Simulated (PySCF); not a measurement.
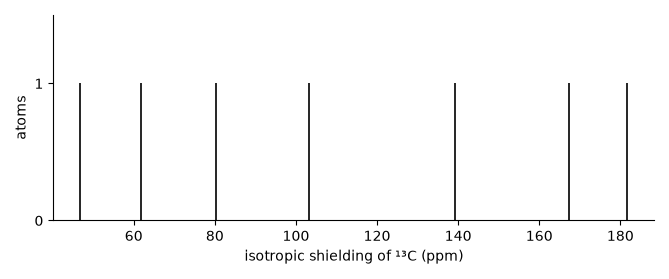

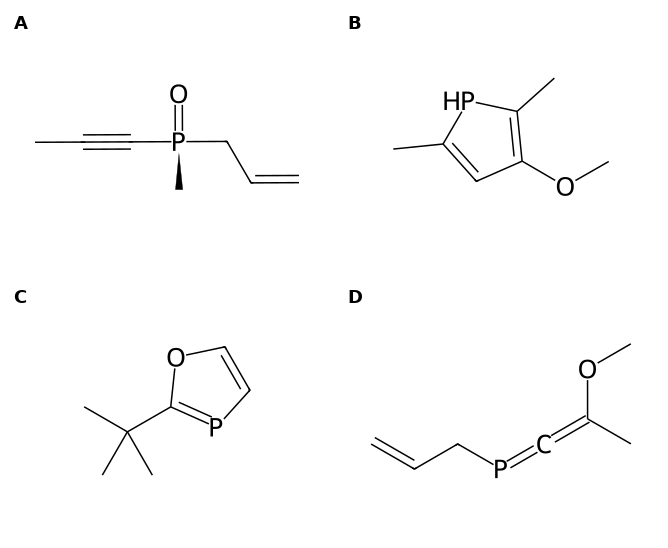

The sticks are computed shieldings of one of the molecules, for one fixed geometry (GFN2-xTB) with near-equal lines merged to their mean. Low shielding means a high chemical shift. Method: GIAO PBE0/pcSseg-1 NMR shielding, non-relativistic, gas phase (PySCF 2.14.0).

> Which molecule gives this pattern?

A, `C=CC[P@@](C)(=O)C#CC`. Its 7 C atoms give lines at 46.9, 61.8, 80.3, 103.1, 139.2, 167.4, 181.7 ppm.

The geometry is semi-empirical. Around P such bond lengths and angles can be off by a tenth of an ångström or more and by several degrees, and values that hang on the shape move with them.

Cost: 4 timed runs behind this (PBE0/pcSseg-1 NMR shielding; inputs of 20 atoms) needed 1.9 to 2.1 min of wall time each, on one thread (processor not recorded).
